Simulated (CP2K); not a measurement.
**C3H8S (2-propanethiol): DFTB2**

Aim: the vertical ionisation energy of C3H8S (2-propanethiol) at DFTB2, from 2 runs. 

The calculation is run with CP2K 2026.2.

4 further runs of the same task are left out: 4 that didn't finish.

## Step 1: The molecule

C3H8S: 12 atoms, total charge 0, spin state singlet. SMILES: `CC(C)S`. Geometry: relaxed at PBE0-D4/def2-TZVP. This is one conformer, not always the lowest.

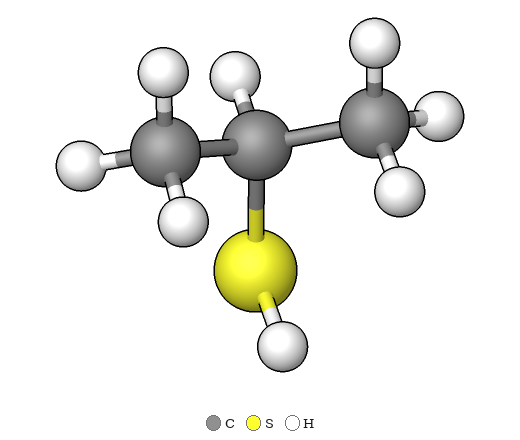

Viewed from a chosen angle; carbon grey, sulfur yellow, hydrogen white.

## Step 2: A single-point energy at DFTB2

calc.inp reads:

```
&GLOBAL
  PROJECT calc
  RUN_TYPE ENERGY
  PRINT_LEVEL MEDIUM
&END
&FORCE_EVAL
  METHOD Quickstep
  &DFT
    # Quickstep
    &QS
      METHOD DFTB
      EPS_DEFAULT 1.0E-10
      &DFTB
        SELF_CONSISTENT T
        &PARAMETER
          PARAM_FILE_PATH DFTB/scc
          PARAM_FILE_NAME scc_parameter
          UFF_FORCE_FIELD uff_table
        &END
      &END
    &END
    # isolated system
    &POISSON
      PERIODIC NONE
      POISSON_SOLVER ANALYTIC
    &END
    &SCF
      SCF_GUESS ATOMIC
      EPS_SCF 1.0E-06
      MAX_SCF 40
      &OT
        MINIMIZER CG
        PRECONDITIONER FULL_SINGLE_INVERSE
      &END
      &OUTER_SCF
        EPS_SCF 1.0E-06
        MAX_SCF 10
      &END
    &END
    &PRINT
      &MOMENTS
        PERIODIC F
        REFERENCE COM
        MAX_MOMENT 1
      &END
      &MO_CUBES
        NLUMO 3
        NHOMO -1
        WRITE_CUBE F
      &END
      &HIRSHFELD OFF
      &END
    &END
  &END
  &SUBSYS
    # box in angstrom
    &CELL
      ABC 19.2 19.7 19.3
      PERIODIC NONE
    &END
    &COORD
      SCALED T
      C    0.45668490   0.54627665   0.46305181
      C    0.50602865   0.48714467   0.47452332
      C    0.54614323   0.49336294   0.54197927
      S    0.46160677   0.40570305   0.46746632
      H    0.42918490   0.54157614   0.41385492
      H    0.41783594   0.54859137   0.50443005
      H    0.48534635   0.59429695   0.46321762
      H    0.54304427   0.48486548   0.43140415
      H    0.57582031   0.54078934   0.54304145
      H    0.51045573   0.49380964   0.58614508
      H    0.58216406   0.45109898   0.54881865
      H    0.41879427   0.41476396   0.52179275
    &END
  &END
&END
```

On the command line:

```bash
$ OMP_NUM_THREADS=1 cp2k.psmp -i calc.inp > calc.out 2>&1
```

The program printed:

```text
CP2K| version string:                                       CP2K version 2026.2
 CP2K| Input file name                                                  calc.inp

 GLOBAL| Basis set file name                                           BASIS_SET
 GLOBAL| Potential file name                                           POTENTIAL
 GLOBAL| Coordinate file name                                      __STD_INPUT__
 GLOBAL| Method name                                                        CP2K
 GLOBAL| Project name                                                       calc
 GLOBAL| Run type                                                         ENERGY
 GLOBAL| FFT library                                                       FFTW3
 GLOBAL| Diagonalization library                                       ScaLAPACK
 GLOBAL| Global print level                                               MEDIUM
 GLOBAL| Total number of message passing processes                             1
 GLOBAL| Number of threads for this process                                    1
 GLOBAL| CPU model name                                                  UNKNOWN

 CELL| Volume [angstrom^3]:                                          7300.032000
 CELL| Vector a [angstrom]:      19.200     0.000     0.000   |a| =    19.200000
 CELL| Vector b [angstrom]:       0.000    19.700     0.000   |b| =    19.700000
 CELL| Vector c [angstrom]:       0.000     0.000    19.300   |c| =    19.300000
 CELL| Angle (b,c), alpha [degree]:                                    90.000000
 CELL| Angle (a,c), beta  [degree]:                                    90.000000
 CELL| Angle (a,b), gamma [degree]:                                    90.000000
 CELL| Numerically orthorhombic:                                             YES
 CELL| Periodicity                                                          NONE

 GENERATE|  Preliminary Number of Bonds generated:                             0
 GENERATE|  Achieved consistency in connectivity generation.

 ATOMIC KIND INFORMATION

  1. Atomic kind: C                                     Number of atoms:       3

     AE Potential information for                                         Carbon
       Gaussian exponent of the core charge distribution:               3.373250
       Electronic configuration (s p d ...):                       4   2   0   0

  2. Atomic kind: S                                     Number of atoms:       1

     AE Potential information for                                         Sulfur
       Gaussian exponent of the core charge distribution:               1.922338
       Electronic configuration (s p d ...):                       6  10   0   0

  3. Atomic kind: H                                     Number of atoms:       8

     AE Potential information for                                       Hydrogen
       Gaussian exponent of the core charge distribution:              12.500000
       Electronic configuration (s p d ...):                       1   0   0   0

 MOLECULE KIND INFORMATION

 All atoms are their own molecule, skipping detailed information

 TOTAL NUMBERS AND MAXIMUM NUMBERS

  Total number of            - Atomic kinds:                                   3
                             - Atoms:                                         12
                             - Shell sets:                                     0
                             - Shells:                                        17
                             - Primitive Cartesian functions:                  0
                             - Cartesian basis functions:                     30
                             - Spherical basis functions:                     29

  Maximum angular momentum of the orbital basis functions:                     2

  LRI_AUX Basis:
  Total number of            - Shell sets:                                     0
                             - Shells:                                        17
                             - Primitive Cartesian functions:                  0
                             - Cartesian basis functions:                     30
                             - Spherical basis functions:                     29
                               Maximum angular momentum                        2

  RI_HXC Basis:
  Total number of            - Shell sets:                                     0
                             - Shells:                                        17
                             - Primitive Cartesian functions:                  0
                             - Cartesian basis functions:                     30
                             - Spherical basis functions:                     29
                               Maximum angular momentum                        2

  AUX_FIT ADMM-Basis:
  Total number of            - Shell sets:                                     0
                             - Shells:                                        17
                             - Primitive Cartesian functions:                  0
                             - Cartesian basis functions:                     30
                             - Spherical basis functions:                     29
                               Maximum angular momentum                        2

  Nuclear Basis:
  Total number of            - Quantum atomic kinds:                           0
                             - Quantum atoms:                                  0
                             - Shell sets:                                     0
                             - Shells:                                        17
                             - Primitive Cartesian functions:                  0
                             - Cartesian basis functions:                     30
                             - Spherical basis functions:                     29
                               Maximum angular momentum                        2

 MODULE QUICKSTEP: ATOMIC COORDINATES IN ANGSTROM

   Atom Kind Element         X             Y             Z       Z(eff)     Mass
      1    1 C     6      8.768350     10.761650      8.936900   4.0000  12.0107
      2    1 C     6      9.715750      9.596750      9.158300   4.0000  12.0107
      3    1 C     6     10.485950      9.719250     10.460200   4.0000  12.0107
      4    2 S    16      8.862850      7.992350      9.022100   6.0000  32.0650
      5    3 H     1      8.240350     10.669050      7.987400   1.0000   1.0079
      6    3 H     1      8.022450     10.807250      9.735500   1.0000   1.0079
      7    3 H     1      9.318650     11.707650      8.940100   1.0000   1.0079
      8    3 H     1     10.426450      9.551850      8.326100   1.0000   1.0079
      9    3 H     1     11.055750     10.653550     10.480700   1.0000   1.0079
     10    3 H     1      9.800750      9.728050     11.312600   1.0000   1.0079
     11    3 H     1     11.177550      8.886650     10.592200   1.0000   1.0079
     12    3 H     1      8.040850      8.170850     10.070600   1.0000   1.0079

 SCF PARAMETERS         Density guess:                                    ATOMIC
                        --------------------------------------------------------
                        max_scf:                                              40
                        max_scf_history:                                       0
                        max_diis:                                              4
                        --------------------------------------------------------
                        eps_scf:                                        1.00E-06
                        eps_scf_history:                                0.00E+00
                        eps_diis:                                       0.00E+00
                        eps_eigval:                                     1.00E-05
                        --------------------------------------------------------
                        level_shift [a.u.]:                             0.000000
                        --------------------------------------------------------
                        Outer loop SCF in use
                        No variables optimised in outer loop
                        eps_scf                                         1.00E-06
                        max_scf                                               10
                        No outer loop optimization
                        step_size                                       5.00E-01

 PW_GRID| Information for grid number                                          1
 PW_GRID| Cutoff [a.u.]                                                      1.0
 PW_GRID| spherical cutoff:                                                   NO
 PW_GRID|   Bounds   1             -9       8                Points:          18
 PW_GRID|   Bounds   2             -9       8                Points:          18
 PW_GRID|   Bounds   3             -9       8                Points:          18
 PW_GRID| Volume element (a.u.^3)   8.447         Volume (a.u.^3)     49263.0584
 PW_GRID| Grid span                                                    FULLSPACE

 POISSON| Solver                                                        ANALYTIC
 POISSON| Periodicity                                                       NONE

 Extrapolation method: initial_guess

 Number of electrons:                                                         26
 Number of occupied orbitals:                                                 13
 Number of molecular orbitals:                                                13

 Number of orbital functions:                                                 29
 Number of independent orbital functions:                                     29

 SCF WAVEFUNCTION OPTIMIZATION

  ----------------------------------- OT ---------------------------------------
  Minimizer      : CG                  : conjugate gradient
  Preconditioner : FULL_SINGLE_INVERSE : inversion of
                                         H + eS - 2*(Sc)(c^T*H*c+const)(Sc)^T
  Precond_solver : DEFAULT
  Line search    : 2PNT                : 2 energies, one gradient
  stepsize       :    0.08000000                  energy_gap     :    0.08000000
  eps_taylor     :   0.10000E-15                  max_taylor     :             4
  ----------------------------------- OT ---------------------------------------

  Step     Update method      Time    Convergence         Total energy    Change
  ------------------------------------------------------------------------------
     1 OT CG       0.80E-01    0.0     0.17334079        -8.1517606669 -8.15E+00
     - OT LS       0.32E+00    0.0                       -9.0546209242
     2 OT CG       0.32E+00    0.0     0.18038079        -9.7703239204 -1.62E+00
     - OT LS       0.28E-01    0.0                       -6.2189999773
     3 OT CG       0.28E-01    0.0     0.18484069        -9.7830448091 -1.27E-02
     - OT LS       0.11E+00    0.0                      -10.1053332767
     4 OT CG       0.11E+00    0.0     0.14232011       -10.2931872961 -5.10E-01
     - OT LS       0.33E-01    0.0                      -10.0696379019
     5 OT CG       0.33E-01    0.0     0.12181623       -10.3409936222 -4.78E-02
     - OT LS       0.65E-01    0.0                      -10.4782104371
     6 OT CG       0.65E-01    0.0     0.05913950       -10.5082385825 -1.67E-01
     - OT LS       0.59E-01    0.0                      -10.5384097250
     7 OT CG       0.59E-01    0.0     0.04017298       -10.5387161630 -3.05E-02
     - OT LS       0.62E-01    0.0                      -10.5575065522
     8 OT CG       0.62E-01    0.0     0.02388222       -10.5575375702 -1.88E-02
     - OT LS       0.11E+00    0.0                      -10.5670021468
     9 OT CG       0.11E+00    0.0     0.02265678       -10.5690414818 -1.15E-02
     - OT LS       0.14E+00    0.0                      -10.5818813946
    10 OT CG       0.14E+00    0.0     0.01522985       -10.5827040680 -1.37E-02
     - OT LS       0.87E-01    0.0                      -10.5848663600
    11 OT CG       0.87E-01    0.0     0.01077058       -10.5864986517 -3.79E-03
     - OT LS       0.92E-01    0.0                      -10.5885116934
    12 OT CG       0.92E-01    0.0     0.00940514       -10.5885179541 -2.02E-03
     - OT LS       0.91E-01    0.0                      -10.5900242613
    13 OT CG       0.91E-01    0.0     0.00469624       -10.5900246926 -1.51E-03
     - OT LS       0.79E-01    0.0                      -10.5903457237
    14 OT CG       0.79E-01    0.0     0.00268737       -10.5903531905 -3.28E-04
     - OT LS       0.11E+00    0.0                      -10.5904930505
    15 OT CG       0.11E+00    0.0     0.00278068       -10.5905069531 -1.54E-04
     - OT LS       0.82E-01    0.0                      -10.5906104608
    16 OT CG       0.82E-01    0.0     0.00164651       -10.5906268888 -1.20E-04
     - OT LS       0.92E-01    0.0                      -10.5906735135
    17 OT CG       0.92E-01    0.0     0.00096454       -10.5906740420 -4.72E-05
     - OT LS       0.11E+00    0.0                      -10.5906933923
    18 OT CG       0.11E+00    0.0     0.00080470       -10.5906941648 -2.01E-05
     - OT LS       0.59E-01    0.0                      -10.5906949060
    19 OT CG       0.59E-01    0.0     0.00041442       -10.5907013565 -7.19E-06
     - OT LS       0.11E+00    0.0                      -10.5907041813
    20 OT CG       0.11E+00    0.0     0.00027708       -10.5907050281 -3.67E-06
     - OT LS       0.12E+00    0.0                      -10.5907067376
    21 OT CG       0.12E+00    0.0     0.00022708       -10.5907067406 -1.71E-06
     - OT LS       0.58E-01    0.0                      -10.5907067011
    22 OT CG       0.58E-01    0.0     0.00012481       -10.5907073060 -5.65E-07
     - OT LS       0.14E+00    0.0                      -10.5907075756
    23 OT CG       0.14E+00    0.0     0.00009956       -10.5907077110 -4.05E-07
     - OT LS       0.10E+00    0.0                      -10.5907078705
    24 OT CG       0.10E+00    0.0     0.00006703       -10.5907078976 -1.87E-07
     - OT LS       0.64E-01    0.0                      -10.5907079351
    25 OT CG       0.64E-01    0.0     0.00004167       -10.5907079520 -5.43E-08
     - OT LS       0.96E-01    0.0                      -10.5907079799
    26 OT CG       0.96E-01    0.0     0.00002868       -10.5907079833 -3.14E-08
     - OT LS       0.14E+00    0.0                      -10.5907080025
    27 OT CG       0.14E+00    0.0     0.00001828       -10.5907080043 -2.10E-08
     - OT LS       0.57E-01    0.0                      -10.5907080012
    28 OT CG       0.57E-01    0.0     0.00001172       -10.5907080079 -3.59E-09
     - OT LS       0.12E+00    0.0                      -10.5907080102
    29 OT CG       0.12E+00    0.0     0.00000860       -10.5907080111 -3.23E-09
     - OT LS       0.11E+00    0.0                      -10.5907080125
    30 OT CG       0.11E+00    0.0     0.00000535       -10.5907080126 -1.47E-09
     - OT LS       0.67E-01    0.0                      -10.5907080128
    31 OT CG       0.67E-01    0.0     0.00000381       -10.5907080129 -3.63E-10
     - OT LS       0.11E+00    0.0                      -10.5907080132
    32 OT CG       0.11E+00    0.0     0.00000299       -10.5907080132 -3.02E-10
     - OT LS       0.90E-01    0.0                      -10.5907080134
    33 OT CG       0.90E-01    0.0     0.00000152       -10.5907080134 -1.51E-10
     - OT LS       0.10E+00    0.0                      -10.5907080134
    34 OT CG       0.10E+00    0.0     0.00000144       -10.5907080134 -4.35E-11
     - OT LS       0.86E-01    0.0                      -10.5907080135
    35 OT CG       0.86E-01    0.0     0.00000095       -10.5907080135 -3.37E-11

  *** SCF run converged in    35 steps ***

  Core Hamiltonian energy:                                    -10.70530149595206
  Repulsive potential energy:                                   0.10916123315663
  Electronic energy:                                            0.00543224932171
  Dispersion energy:                                            0.00000000000000

  Total energy:                                               -10.59070801347372

  outer SCF iter =    1 RMS gradient =   0.95E-06 energy =        -10.5907080135
  outer SCF loop converged in   1 iterations or   69 steps

 MULLIKEN POPULATION ANALYSIS

  # Atom   Element   Kind        Atomic population                    Net charge
       1                1                 4.187413                     -0.187413
       2                1                 3.946945                      0.053055
       3                1                 4.187369                     -0.187369
       4                2                 6.229946                     -0.229946
       5                3                 0.932591                      0.067409
       6                3                 0.940011                      0.059989
       7                3                 0.939105                      0.060895
       8                3                 0.945862                      0.054138
       9                3                 0.939141                      0.060859
      10                3                 0.940003                      0.059997
      11                3                 0.932600                      0.067400
      12                3                 0.879012                      0.120988
 # Total charge                          26.000000                     -0.000000

 TB_DIPOLE| Dipole type                                             non-periodic
 TB_DIPOLE| Ref. Point [Bohr]      17.58762835      17.32747205      17.62483027
 TB_DIPOLE| Moment [a.u.]           0.04754029       0.47334541       0.27019934
 TB_DIPOLE| Moment [Debye]          0.12083536       1.20312390       0.68677816
 TB_DIPOLE| Derivative [a.u.]       0.00000000       0.00000000       0.00000000

 *** WARNING in qs_scf_post_tb.F:608 :: Printing of MO cube files not ***
 *** implemented for TB methods.                                      ***

 ENERGY| Total FORCE_EVAL ( QS ) energy [hartree]            -10.590708013473719

 MEMORY| Estimated peak process memory [MiB]                                 138

 -------------------------------------------------------------------------------
 ----                             MULTIGRID INFO                            ----
 -------------------------------------------------------------------------------
 total grid count     :             0              cutoff [a.u.]            1.00

 -------------------------------------------------------------------------------
 -                                                                             -
 -                                T I M I N G                                  -
 -                                                                             -
 -------------------------------------------------------------------------------
 SUBROUTINE                       CALLS  ASD         SELF TIME        TOTAL TIME
                                MAXIMUM       AVERAGE  MAXIMUM  AVERAGE  MAXIMUM
 CP2K                                 1  1.0    0.003    0.003    0.420    0.420
 qs_energies                          1  2.0    0.000    0.000    0.388    0.388
 scf_env_do_scf                       1  3.0    0.000    0.000    0.385    0.385
 scf_env_do_scf_inner_loop           69  4.0    0.004    0.004    0.374    0.374
 qs_scf_new_mos                      69  5.0    0.000    0.000    0.344    0.344
 qs_scf_loop_do_ot                   69  6.0    0.000    0.000    0.344    0.344
 ot_scf_mini                         69  7.0    0.001    0.001    0.320    0.320
 dbcsr_multiply_generic            1016  9.8    0.018    0.018    0.291    0.291
 ot_mini                             69  8.0    0.000    0.000    0.146    0.146
 qs_ot_get_derivative                35  9.0    0.000    0.000    0.129    0.129
 make_m2s                          2032 10.8    0.008    0.008    0.118    0.118
 qs_ot_get_p                         70  8.0    0.000    0.000    0.115    0.115
 qs_ot_get_derivative_diag           34 10.0    0.000    0.000    0.099    0.099
 multiply_cannon                   1016 10.8    0.050    0.050    0.086    0.086
 make_images                       2032 11.8    0.024    0.024    0.066    0.066
 -------------------------------------------------------------------------------

 -------------------------------------------------------------------------------
```

It took 0.64 s on 1 thread of Arm Neoverse V1, shared host.

(Continued in part 2 of 2.)
